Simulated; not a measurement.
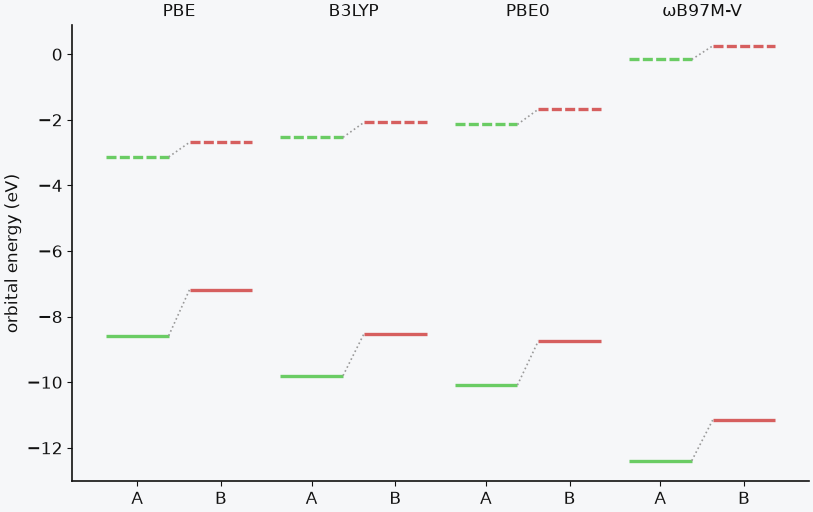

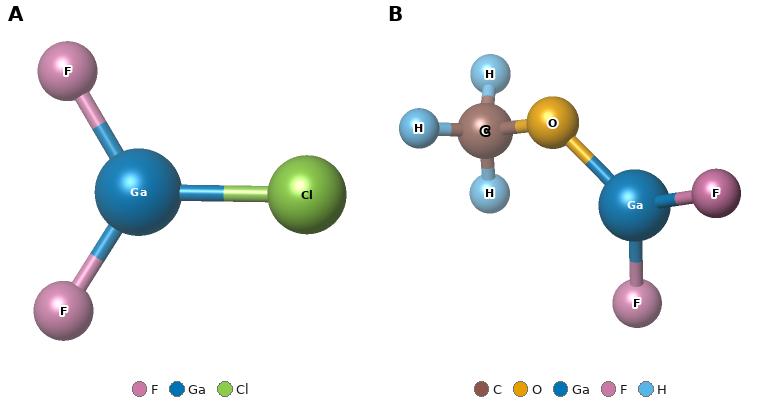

One change: A, GaClF₂ (SMILES [F][Ga]([F])[Cl]), becomes B, CH₃F₂GaO (SMILES C[O][Ga]([F])[F]). Cl on Ga is replaced by CH₃O (bound through O). HOMO (solid) and LUMO (dashed) computed in def2-TZVPP at PBE0-D4/def2-TZVP geometries, both minima by their frequencies, gas phase. Empty levels above zero depend strongly on the basis.

What does the change do to HOMO and LUMO?

Answer. PBE: the HOMO rises by 1.41 eV, the LUMO rises by 0.45 eV, and the separation goes from 5.45 to 4.49 eV. B3LYP: the HOMO rises by 1.28 eV, the LUMO rises by 0.46 eV, and the separation goes from 7.27 to 6.44 eV. PBE0: the HOMO rises by 1.35 eV, the LUMO rises by 0.46 eV, and the separation goes from 7.95 to 7.07 eV. ωB97M-V: the HOMO rises by 1.24 eV, the LUMO rises by 0.41 eV, and the separation goes from 12.23 to 11.41 eV.

Do the functionals agree on the effect?

Answer. They agree on the direction for both levels; the HOMO shift lies between 1.24 and 1.41 eV and the LUMO shift between 0.41 and 0.46 eV, while the separations themselves differ by up to 6.9 eV between functionals.

Note: one conformer of each flexible molecule.
